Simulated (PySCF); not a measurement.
**NMR shielding calculation, with input and output: C$_{6}$H$_{7}$NS**

C$_{6}$H$_{7}$NS, computed with GIAO X3LYP/pcSseg-1 NMR shielding, non-relativistic, gas phase (PySCF 2.14.0).

The geometry comes from this level: GFN2-xTB. It belongs to a series of runs on one base structure; here: X3LYP/pcSseg-1; damp 0.1. Figures and captions count atoms from 1; the log counts them from 0 in places.

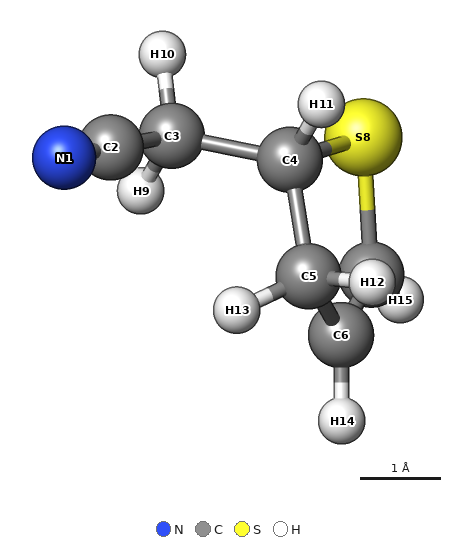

Figure 1. The input geometry (ball-and-stick view, seen at a tilt; atoms are numbered from 1 in the order of the input).

Results in brief

| quantity | value |
| --- | --- |
| outcome | converged |
| total energy | −685.544842 hartree |
| HOMO | −6.20 eV |
| LUMO | −0.22 eV |
| dipole moment | 2.92 D |
| isotropic shielding, N | −35.8 ppm |
| isotropic shielding, C | 47.3 to 156.1 ppm |
| isotropic shielding, S | 351.0 ppm |
| isotropic shielding, H | 25.9 to 29.6 ppm |
| hardware | 1 CPU thread, shared host |
| wall time | 65 s |
| peak memory | 0.95 GiB |

Remarks

Settings chosen away from the usual ones: X3LYP/pcSseg-1; damp 0.1.

The input
```
{"job": {"kind": "nmr", "xc": "X3LYP", "basis": "pcSseg-1", "pop": false, "scf": {"damp": 0.1}}, "charge": 0, "multiplicity": 1}
N      3.250808     0.152839    -0.960918
C      2.398177    -0.307072    -0.354268
C      1.306344    -0.856121     0.407723
C      0.354734     0.255354     0.871236
C     -0.347663     0.943286    -0.304724
C     -1.697998     0.310235    -0.457926
C     -2.110776    -0.407231     0.575480
S     -0.969083    -0.512944     1.899190
H      0.761212    -1.571003    -0.216441
H      1.712192    -1.388877     1.272332
H      0.892309     0.962138     1.504753
H     -0.473217     2.012731    -0.105977
H      0.249761     0.848551    -1.214559
H     -2.281742     0.479256    -1.345859
H     -3.049471    -0.913154     0.695806
```

The first line tells a small driver script what to run in PySCF; the rest is the geometry in Å.

Launched with:
```bash
OMP_NUM_THREADS=1 python <driver script> task.json out
```

Log
```
final grid: 127592 points
cycle   1  E = -685.4813935974  dE =  1.181e+00  |g| = 4.963e-01  |ddm| = 3.748e+00
cycle   2  E = -685.3200893023  dE =  1.613e-01  |g| = 9.924e-01  |ddm| = 1.330e+00
cycle   3  E = -685.5394153555  dE = -2.193e-01  |g| = 1.509e-01  |ddm| = 8.818e-01
cycle   4  E = -685.5442338831  dE = -4.819e-03  |g| = 4.917e-02  |ddm| = 1.403e-01
cycle   5  E = -685.5447298616  dE = -4.960e-04  |g| = 2.005e-02  |ddm| = 7.345e-02
cycle   6  E = -685.5448343210  dE = -1.045e-04  |g| = 5.711e-03  |ddm| = 2.857e-02
cycle   7  E = -685.5448415778  dE = -7.257e-06  |g| = 1.899e-03  |ddm| = 6.301e-03
cycle   8  E = -685.5448424382  dE = -8.605e-07  |g| = 3.482e-04  |ddm| = 1.920e-03
cycle   9  E = -685.5448424671  dE = -2.891e-08  |g| = 8.648e-05  |ddm| = 3.824e-04
cycle  10  E = -685.5448424688  dE = -1.702e-09  |g| = 2.646e-05  |ddm| = 1.093e-04
cycle  11  E = -685.5448424689  dE = -5.321e-11  |g| = 2.301e-05  |ddm| = 4.548e-05
converged SCF energy = -685.5448424689

GIAO shielding tensors (ppm)
atom      isotropic    diamagn.    paramagn.     s11        s22        s33       span
  0 N      -35.770     341.316    -377.086   -210.515   -201.489    304.693    515.208
  1 C       60.943     259.563    -198.620    -56.184    -53.130    292.143    348.327
  2 C      156.139     248.843     -92.705    127.838    162.587    177.991     50.153
  3 C      129.849     248.632    -118.782     95.288    136.802    157.458     62.170
  4 C      137.900     246.976    -109.076    113.636    141.819    158.243     44.607
  5 C       58.262     253.512    -195.250    -35.655     80.691    129.751    165.405
  6 C       47.287     257.692    -210.405    -51.835     69.225    124.470    176.305
  7 S      351.009    1056.299    -705.290    210.214    240.281    602.533    392.320
  8 H       29.489      29.685      -0.196     25.142     30.363     32.961      7.820
  9 H       29.614      27.494       2.120     23.689     29.867     35.286     11.597
 10 H       28.116      31.528      -3.412     24.248     26.934     33.167      8.918
 11 H       28.603      29.920      -1.318     23.714     26.798     35.297     11.583
 12 H       28.772      32.145      -3.373     23.886     29.049     33.381      9.495
 13 H       26.426      30.728      -4.302     23.952     25.555     29.770      5.819
 14 H       25.872      30.193      -4.321     23.740     25.485     28.392      4.652
```

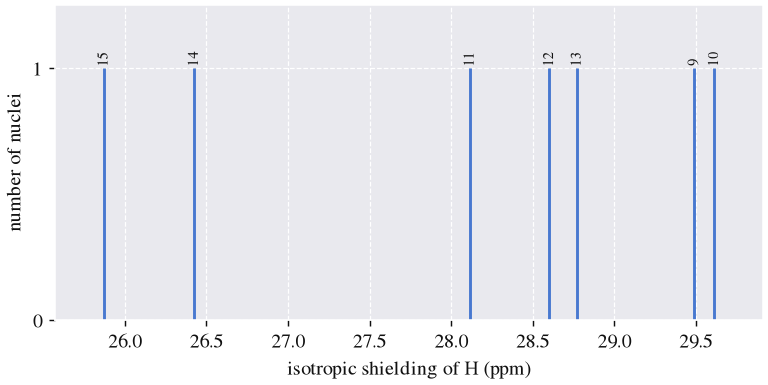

Figure 2. Isotropic shieldings of the hydrogen nuclei in this fixed geometry, labelled by atom number; shielding grows to the right, so chemical shift grows to the left. The least shielded is H15 (25.9 ppm), the most shielded H10 (29.6 ppm).
